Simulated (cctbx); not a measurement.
# Bonding in the diffraction of RbBr

RbBr (space group Fm3̄m, No. 225); a = 7.010 Å. Static structure factors of the conventional cell, from a density by PBE in GPAW (a 450 eV cutoff and 5 × 5 × 5 k-points), are set against those of free spherical atoms at the same places. The geometry is the one relaxed with PBE.

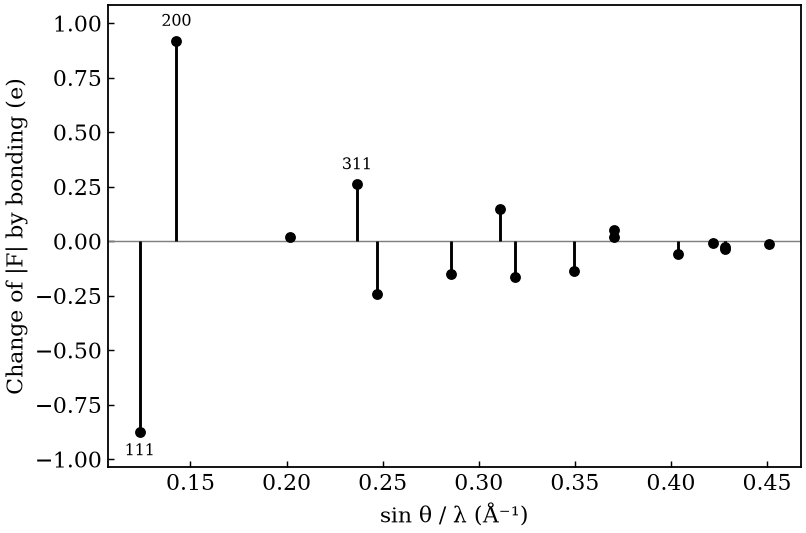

Among the reflections shown the largest change is on 200: |F| goes from 249.93 to 250.85 e, a change of +0.4 %. Past 0.29 Å⁻¹ no reflection shown changes by more than 0.17 e. The outer electrons, which bonding moves, are spread out in space, so they scatter to low angles; the compact cores rule the rest.

Unless a measurement is named, the values are calculated.

Wall times in the study that this comes from, which may hold more runs than are used here (RbBr), on shared hosts:

| program | run | level | atoms | k-mesh | cutoff | hardware | wall time |
| --- | --- | --- | --- | --- | --- | --- | --- |
| GPAW | SCF and density | PBE | 2 | 5×5×5 | 450 eV | 4 MPI ranks of Arm Neoverse N1 | 8.9 s |
| cctbx | structure factors | – | – | – | – | 1 thread of Arm Neoverse N1 | 0.51 s |

Each time is that of one step. Some steps read the files of earlier runs, which need not all be listed here.
